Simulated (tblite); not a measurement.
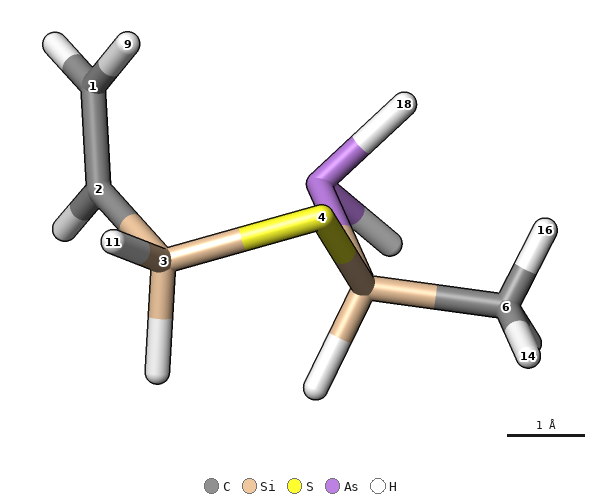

Fig. 1: The input geometry (stick view, seen at a tilt; atoms are numbered from 1 in the order of the input).

## Geometry relaxation, with input and output: C3H11AsSSi2 (part 1 of 4)

- system: C3H11AsSSi2
- method: GFN2-xTB geometry optimisation, gas phase (tblite 0.8.0)

It belongs to a series of runs on one base structure; here: H on Si replaced by vinyl.

**Input**
```
{"job": {"kind": "relax", "xc": "GFN2-xTB", "basis": "xTB"}, "charge": 0, "multiplicity": 1}
C      2.979800    -0.845000     0.391200
C      2.355500    -0.335100    -0.690700
Si     1.648700     1.357300    -0.656500
S      0.151000     1.529900     0.876900
Si    -1.278800     0.295000    -0.146700
C     -2.980600     0.619700     0.545700
As    -0.758900    -1.943900     0.136300
H      3.390200    -1.840300     0.364900
H      3.067100    -0.267600     1.308100
H      2.272000    -0.936000    -1.579800
H      2.711200     2.325200    -0.390800
H      1.044000     1.665100    -1.968900
H     -1.298800     0.622100    -1.578500
H     -3.229300     1.689900     0.409800
H     -3.723100    -0.001300     0.022000
H     -2.983900     0.373400     1.641800
H     -2.177400    -2.391300    -0.337200
H     -1.197500    -1.911000     1.640700
```

The first line tells a small driver script what to run in tblite; the rest is the geometry in Å.

Hardware: 1 CPU thread, shared host.

Run as:
```bash
OMP_NUM_THREADS=1 python <driver script> task.json out
```

**Output**
```
step      E/eV     max force
  0    -574.13542    1.956
  1    -574.22563    1.486
  2    -574.27722    0.441
  3    -574.30673    0.357
  4    -574.33273    0.496
  5    -574.34650    0.453
  6    -574.35860    0.236
  7    -574.36292    0.149
  8    -574.36610    0.165
  9    -574.36946    0.196
 10    -574.37393    0.206
 11    -574.37810    0.158
 12    -574.38128    0.121
 13    -574.38399    0.125
 14    -574.38730    0.178
 15    -574.39111    0.192
 16    -574.39445    0.138
 17    -574.39691    0.111
 18    -574.39891    0.104
 19    -574.40092    0.108
 20    -574.40303    0.109
 21    -574.40499    0.118
 22    -574.40671    0.114
 23    -574.40826    0.120
 24    -574.40958    0.097
 25    -574.41057    0.065
 26    -574.41138    0.064
 27    -574.41231    0.068
 28    -574.41346    0.089
 29    -574.41460    0.085
 30    -574.41542    0.056
 31    -574.41597    0.060
 32    -574.41651    0.065
 33    -574.41724    0.063
 34    -574.41812    0.075
 35    -574.41894    0.065
 36    -574.41959    0.053
 37    -574.42019    0.056
 38    -574.42087    0.063
 39    -574.42156    0.066
 40    -574.42209    0.046
 41    -574.42244    0.045
 42    -574.42275    0.053
 43    -574.42313    0.056
 44    -574.42363    0.057
 45    -574.42417    0.056
 46    -574.42468    0.064
 47    -574.42519    0.056
 48    -574.42573    0.054
 49    -574.42624    0.048
 50    -574.42668    0.051
 51    -574.42708    0.056
 52    -574.42754    0.062
 53    -574.42806    0.058
 54    -574.42855    0.044
 55    -574.42895    0.044
 56    -574.42934    0.072
 57    -574.42989    0.093
 58    -574.43064    0.092
 59    -574.43143    0.068
 60    -574.43209    0.074
 61    -574.43268    0.071
 62    -574.43341    0.093
 63    -574.43427    0.095
 64    -574.43497    0.064
 65    -574.43532    0.044
 66    -574.43553    0.038
 67    -574.43573    0.032
 68    -574.43627    0.043
 69    -574.43659    0.045
 70    -574.43688    0.051
 71    -574.43704    0.043
 72    -574.43720    0.024
 73    -574.43734    0.024
 74    -574.43745    0.026
 75    -574.43754    0.035
 76    -574.43766    0.037
 77    -574.43783    0.041
 78    -574.43805    0.049
 79    -574.43824    0.036
 80    -574.43835    0.018
 81    -574.43842    0.017
 82    -574.43852    0.030
 83    -574.43868    0.046
 84    -574.43892    0.052
 85    -574.43921    0.042
 86    -574.43947    0.036
 87    -574.43968    0.034
 88    -574.43987    0.032
 89    -574.44020    0.038
 90    -574.44048    0.040
 91    -574.44074    0.036
 92    -574.44094    0.032
 93    -574.44116    0.031
 94    -574.44141    0.036
 95    -574.44169    0.036
 96    -574.44191    0.031
 97    -574.44206    0.023
 98    -574.44217    0.028
 99    -574.44229    0.034
100    -574.44245    0.032
101    -574.44275    0.032
102    -574.44283    0.022
103    -574.44290    0.016
104    -574.44294    0.018
105    -574.44300    0.022
106    -574.44306    0.022
107    -574.44313    0.021
108    -574.44319    0.017
109    -574.44323    0.015
110    -574.44327    0.017
111    -574.44331    0.019
112    -574.44334    0.018
113    -574.44337    0.012
114    -574.44340    0.009
```

**Trajectory as extended XYZ (Å, eV, eV/Å), 45 of the 115 frames kept, from step=0 to step=114**
```
18
Properties=species:S:1:pos:R:3:forces:R:3 step=0 energy=-574.13542
C     2.9798   -0.8450    0.3912   -0.6360   0.4200  -0.9640
C     2.3555   -0.3351   -0.6907    0.8260  -1.1810   1.3230
Si    1.6487    1.3573   -0.6565   -0.1730   1.2000  -0.3820
S     0.1510    1.5299    0.8769    0.2540   0.2390  -0.2010
Si   -1.2788    0.2950   -0.1467    0.1140  -0.5910  -0.2610
C    -2.9806    0.6197    0.5457   -0.5980   0.4850   0.7890
As   -0.7589   -1.9439    0.1363   -0.3590  -0.4940   0.4340
H     3.3902   -1.8403    0.3649    0.0960  -0.0110   0.1900
H     3.0671   -0.2676    1.3081    0.0450  -0.2500  -0.2760
H     2.2720   -0.9360   -1.5798    0.0400  -0.1530  -0.1370
H     2.7112    2.3252   -0.3908   -0.1730   0.0350   0.1770
H     1.0440    1.6651   -1.9689    0.0110  -0.0270   0.2360
H    -1.2988    0.6221   -1.5785    0.0550   0.1550  -0.0760
H    -3.2293    1.6899    0.4098   -0.1560  -0.6790   0.2670
H    -3.7231   -0.0013    0.0220    0.2720   0.3340   0.3650
H    -2.9839    0.3734    1.6418   -0.2310   0.3070  -1.0400
H    -2.1774   -2.3913   -0.3372    0.5340   0.2510   0.3380
H    -1.1975   -1.9110    1.6407    0.0800  -0.0410  -0.7830
18
Properties=species:S:1:pos:R:3:forces:R:3 step=3 energy=-574.30673
C     2.9758   -0.8524    0.3867   -0.1810   0.0460  -0.2680
C     2.3592   -0.3511   -0.6755   -0.0440   0.0620   0.0850
Si    1.6492    1.3919   -0.6714    0.1660  -0.1400  -0.0200
S     0.1621    1.5419    0.8622   -0.0280   0.0500  -0.2690
Si   -1.2809    0.2675   -0.1540    0.0030  -0.1280   0.0060
C    -2.9922    0.6331    0.5607    0.2720  -0.0150  -0.2290
As   -0.7708   -1.9726    0.1557    0.2320  -0.2660  -0.0540
H     3.3952   -1.8397    0.3766    0.1260  -0.2050   0.1250
H     3.0695   -0.2801    1.2939    0.0560  -0.0330   0.0530
H     2.2756   -0.9429   -1.5808    0.0330  -0.0350   0.0720
H     2.7063    2.3334   -0.3790    0.0440   0.2300   0.1780
H     1.0412    1.6659   -1.9632   -0.1080   0.0710  -0.1220
H    -1.2957    0.6308   -1.5826    0.0320   0.0650   0.0130
H    -3.2438    1.6711    0.4243   -0.2520   0.2240   0.1130
H    -3.7136    0.0148    0.0410   -0.1560  -0.0010   0.0480
H    -2.9988    0.3863    1.6106   -0.1720   0.0410   0.2420
H    -2.1512   -2.3781   -0.3175    0.0880   0.0750   0.2110
H    -1.1959   -1.9135    1.6006   -0.1110  -0.0420  -0.1840
18
Properties=species:S:1:pos:R:3:forces:R:3 step=5 energy=-574.34650
C     2.9709   -0.8610    0.3808   -0.0580   0.0450  -0.0620
C     2.3516   -0.3488   -0.6750    0.1430  -0.1730   0.0570
Si    1.6612    1.3977   -0.6801    0.1050  -0.0020  -0.0550
S     0.1647    1.5505    0.8374   -0.1250  -0.0140  -0.1960
Si   -1.2805    0.2469   -0.1574    0.1790   0.0120  -0.0500
C    -2.9826    0.6383    0.5543   -0.1240   0.0590   0.1330
As   -0.7588   -2.0024    0.1592    0.3750  -0.0030  -0.2540
H     3.4036   -1.8491    0.3897   -0.0260  -0.0350  -0.0030
H     3.0739   -0.2887    1.2892    0.0260  -0.0270   0.0330
H     2.2792   -0.9479   -1.5761   -0.0340   0.0030   0.0050
H     2.7066    2.3523   -0.3618   -0.0220   0.1220   0.1080
H     1.0333    1.6709   -1.9684   -0.0070   0.0520  -0.0570
H    -1.2922    0.6387   -1.5833    0.0180  -0.0130   0.0660
H    -3.2663    1.6765    0.4382   -0.0350   0.0820   0.0110
H    -3.7191    0.0226    0.0529   -0.1270  -0.0420  -0.0570
H    -3.0165    0.3952    1.6113   -0.0230   0.0370   0.0900
H    -2.1347   -2.3678   -0.2949   -0.1300  -0.0560   0.0660
H    -1.2032   -1.9176    1.5722   -0.1350  -0.0460   0.1630
18
Properties=species:S:1:pos:R:3:forces:R:3 step=8 energy=-574.36610
C     2.9699   -0.8675    0.3814    0.0430  -0.0190   0.0440
C     2.3570   -0.3556   -0.6752    0.0560   0.0310  -0.0370
Si    1.6769    1.4009   -0.6909    0.0360  -0.0070  -0.0360
S     0.1570    1.5561    0.8074   -0.0030   0.0580  -0.0790
Si   -1.2742    0.2372   -0.1603   -0.1570   0.0230   0.0450
C    -2.9887    0.6432    0.5597   -0.0310  -0.0270   0.0120
As   -0.7291   -2.0160    0.1450   -0.0980   0.0880   0.0440
H     3.4035   -1.8558    0.3955   -0.0550  -0.0410  -0.0200
H     3.0783   -0.2957    1.2892    0.0160  -0.0010   0.0360
H     2.2778   -0.9525   -1.5758   -0.0190  -0.0310  -0.0220
H     2.7028    2.3721   -0.3431   -0.0600   0.0320   0.0520
H     1.0313    1.6780   -1.9747    0.0830   0.0240  -0.0090
H    -1.2887    0.6414   -1.5793   -0.0010  -0.0270  -0.0010
H    -3.2786    1.6838    0.4460    0.0590  -0.0280  -0.0180
H    -3.7298    0.0262    0.0565   -0.0140   0.0330   0.0150
H    -3.0271    0.4036    1.6189    0.0090   0.0190   0.0280
H    -2.1326   -2.3679   -0.2776    0.0660  -0.0610  -0.0020
H    -1.2144   -1.9251    1.5658    0.0700  -0.0630  -0.0530
18
Properties=species:S:1:pos:R:3:forces:R:3 step=10 energy=-574.37393
C     2.9740   -0.8709    0.3864   -0.0470   0.0320  -0.1300
C     2.3696   -0.3588   -0.6775   -0.0070   0.0940  -0.0010
Si    1.6882    1.4018   -0.6999   -0.0010  -0.0740   0.0450
S     0.1508    1.5640    0.7845    0.0370   0.0680  -0.0310
Si   -1.2860    0.2381   -0.1570   -0.1090   0.0160   0.0060
C    -2.9989    0.6429    0.5670    0.0990  -0.0180  -0.0700
As   -0.7223   -2.0088    0.1392   -0.1760   0.0340   0.1020
H     3.3955   -1.8625    0.3943   -0.0170  -0.0920   0.0340
H     3.0819   -0.2987    1.2938    0.0310  -0.0080   0.0130
H     2.2740   -0.9578   -1.5790    0.0420   0.0020   0.0790
H     2.6937    2.3842   -0.3290   -0.0280   0.0240   0.0370
H     1.0410    1.6841   -1.9788    0.0830   0.0170  -0.0630
H    -1.2875    0.6383   -1.5765   -0.0330  -0.0290  -0.0200
H    -3.2753    1.6842    0.4459    0.0030   0.0300   0.0000
H    -3.7375    0.0302    0.0577   -0.0560   0.0090   0.0540
H    -3.0290    0.4091    1.6262   -0.0390  -0.0060   0.0480
H    -2.1282   -2.3771   -0.2717    0.1050  -0.0480  -0.0270
H    -1.2128   -1.9361    1.5627    0.1120  -0.0500  -0.0780
18
Properties=species:S:1:pos:R:3:forces:R:3 step=13 energy=-574.38399
C     2.9776   -0.8753    0.3846   -0.0040  -0.0210  -0.0050
C     2.3851   -0.3554   -0.6819   -0.0380   0.0050   0.0300
Si    1.7025    1.4005   -0.7084   -0.0470   0.0610   0.0200
S     0.1446    1.5819    0.7499   -0.0330   0.0180   0.0390
Si   -1.3067    0.2407   -0.1545    0.1160   0.0120  -0.0460
C    -3.0079    0.6434    0.5742   -0.0240   0.0470   0.0170
As   -0.7263   -1.9970    0.1391    0.0800  -0.0380  -0.0490
H     3.3803   -1.8782    0.3967   -0.0460   0.0140   0.0220
H     3.0908   -0.3063    1.2969    0.0340  -0.0410  -0.0790
H     2.2745   -0.9643   -1.5744    0.0570   0.0220   0.0380
H     2.6772    2.4028   -0.3053   -0.0050  -0.0190   0.0070
H     1.0655    1.6938   -1.9915    0.1040  -0.0120  -0.0550
H    -1.2908    0.6304   -1.5755   -0.0700  -0.0300  -0.0470
H    -3.2713    1.6873    0.4469   -0.0370   0.0390   0.0220
H    -3.7543    0.0375    0.0674   -0.0430   0.0090   0.0750
H    -3.0370    0.4169    1.6375   -0.0410   0.0010  -0.0330
H    -2.1131   -2.3959   -0.2673   -0.0370  -0.0520  -0.0620
H    -1.1992   -1.9565    1.5539    0.0350  -0.0120   0.1060
18
Properties=species:S:1:pos:R:3:forces:R:3 step=16 energy=-574.39445
C     2.9787   -0.8829    0.3791    0.0140  -0.0280   0.1340
C     2.3923   -0.3476   -0.6808   -0.0290  -0.0570   0.0090
Si    1.7084    1.4078   -0.7121   -0.0080   0.0660  -0.0270
S     0.1330    1.6057    0.7223   -0.0660  -0.0110   0.0490
Si   -1.3139    0.2452   -0.1587   -0.0560  -0.0420   0.0170
C    -3.0168    0.6513    0.5806   -0.0540   0.0260   0.0270
As   -0.7219   -1.9923    0.1347    0.1130  -0.0670  -0.0340
H     3.3562   -1.8952    0.4032   -0.0270   0.0180  -0.0640
H     3.1076   -0.3201    1.2884    0.0340   0.0460   0.0610
H     2.2861   -0.9665   -1.5628   -0.0330   0.0270  -0.1180
H     2.6597    2.4186   -0.2791    0.0390  -0.0200  -0.0020
H     1.1130    1.7015   -2.0168    0.0830  -0.0260  -0.0120
H    -1.3089    0.6159   -1.5846   -0.0630  -0.0180  -0.0430
H    -3.2745    1.6983    0.4522   -0.0270  -0.0160   0.0260
H    -3.7798    0.0477    0.0926    0.0390   0.0420  -0.0010
H    -3.0531    0.4253    1.6446    0.0460   0.0390  -0.0360
H    -2.1002   -2.4254   -0.2751   -0.0150   0.0070  -0.0170
H    -1.1747   -1.9807    1.5605    0.0100   0.0150   0.0320
18
Properties=species:S:1:pos:R:3:forces:R:3 step=18 energy=-574.39891
C     2.9783   -0.8869    0.3829   -0.0470   0.0370   0.0000
C     2.3936   -0.3482   -0.6781   -0.0270  -0.0010   0.0180
Si    1.7106    1.4143   -0.7146    0.0130  -0.0600   0.0440
S     0.1232    1.6150    0.7131   -0.0250  -0.0300  -0.0170
Si   -1.3200    0.2440   -0.1600   -0.0910  -0.0500  -0.0040
C    -3.0231    0.6567    0.5844    0.0280  -0.0030  -0.0180
As   -0.7117   -1.9955    0.1302   -0.0260  -0.0330   0.0410
H     3.3443   -1.9022    0.4021    0.0070  -0.0120  -0.0430
H     3.1176   -0.3231    1.2891    0.0160   0.0410   0.0830
H     2.2891   -0.9651   -1.5649   -0.0450   0.0580  -0.0360
H     2.6552    2.4244   -0.2675    0.0510  -0.0150  -0.0030
H     1.1395    1.7031   -2.0295    0.0500  -0.0160  -0.0200
H    -1.3216    0.6081   -1.5914   -0.0570  -0.0260   0.0120
H    -3.2787    1.7032    0.4566   -0.0240   0.0140   0.0130
H    -3.7893    0.0546    0.1035    0.0070   0.0140  -0.0460
H    -3.0573    0.4316    1.6465    0.0600   0.0300   0.0410
H    -2.0953   -2.4376   -0.2795    0.0710   0.0360   0.0150
H    -1.1633   -1.9902    1.5653    0.0380   0.0150  -0.0800
18
Properties=species:S:1:pos:R:3:forces:R:3 step=21 energy=-574.40499
C     2.9730   -0.8883    0.3904   -0.0120   0.0140  -0.0600
C     2.3904   -0.3484   -0.6725   -0.0120   0.0590   0.0240
Si    1.7138    1.4165   -0.7115    0.0010  -0.0180   0.0300
S     0.1064    1.6209    0.6984    0.0010  -0.0560  -0.0890
Si   -1.3370    0.2352   -0.1637    0.0420  -0.0180  -0.0310
C    -3.0300    0.6642    0.5892    0.0060  -0.0060   0.0060
As   -0.7007   -2.0030    0.1285   -0.0100   0.0600  -0.0220
H     3.3293   -1.9092    0.3948    0.0170   0.0470   0.0270
H     3.1314   -0.3232    1.2982   -0.0510  -0.0610  -0.0580
H     2.2861   -0.9537   -1.5709   -0.0390   0.0470   0.1010
H     2.6568    2.4273   -0.2541    0.0140  -0.0490  -0.0050
H     1.1824    1.7019   -2.0470    0.0280  -0.0140   0.0430
H    -1.3477    0.5934   -1.5980   -0.0460  -0.0330   0.0330
H    -3.2868    1.7109    0.4639    0.0140   0.0140  -0.0080
H    -3.8000    0.0656    0.1111   -0.0230  -0.0070  -0.0110
H    -3.0532    0.4441    1.6529    0.0260   0.0050   0.0270
H    -2.0797   -2.4484   -0.2835    0.0390   0.0080   0.0270
H    -1.1433   -1.9997    1.5622    0.0050   0.0090  -0.0340
18
Properties=species:S:1:pos:R:3:forces:R:3 step=23 energy=-574.40826
C     2.9697   -0.8887    0.3908    0.0390  -0.0270   0.0160
C     2.3885   -0.3435   -0.6682   -0.0050   0.0250   0.0060
Si    1.7168    1.4166   -0.7081   -0.0030   0.0830  -0.0310
S     0.0963    1.6215    0.6806   -0.0090  -0.0180  -0.0340
Si   -1.3462    0.2289   -0.1677    0.0250   0.0050   0.0000
C    -3.0340    0.6680    0.5928   -0.0190   0.0000   0.0200
As   -0.6954   -2.0017    0.1261    0.0810   0.0530  -0.0710
H     3.3208   -1.9110    0.3926    0.0230   0.0310   0.0190
H     3.1361   -0.3283    1.2996   -0.0610  -0.0440  -0.0460
H     2.2811   -0.9440   -1.5667   -0.0480  -0.0080   0.0440
H     2.6577    2.4264   -0.2449    0.0110  -0.0450   0.0080
H     1.2115    1.7008   -2.0547    0.0100  -0.0100   0.0550
H    -1.3669    0.5816   -1.5996   -0.0390  -0.0220  -0.0250
H    -3.2899    1.7164    0.4676    0.0410  -0.0260  -0.0110
H    -3.8090    0.0722    0.1157    0.0060   0.0090   0.0450
H    -3.0492    0.4524    1.6593    0.0000  -0.0040  -0.0370
H    -2.0664   -2.4555   -0.2835   -0.0290  -0.0170   0.0130
H    -1.1301   -2.0059    1.5568   -0.0220   0.0150   0.0310
```

Timing: the GFN2-xTB geometry optimisation behind this (18 atoms in its input) needed 1.2 s on one thread of Arm Neoverse V1, with a peak memory of 0.18 GiB. The machine was shared with other jobs.
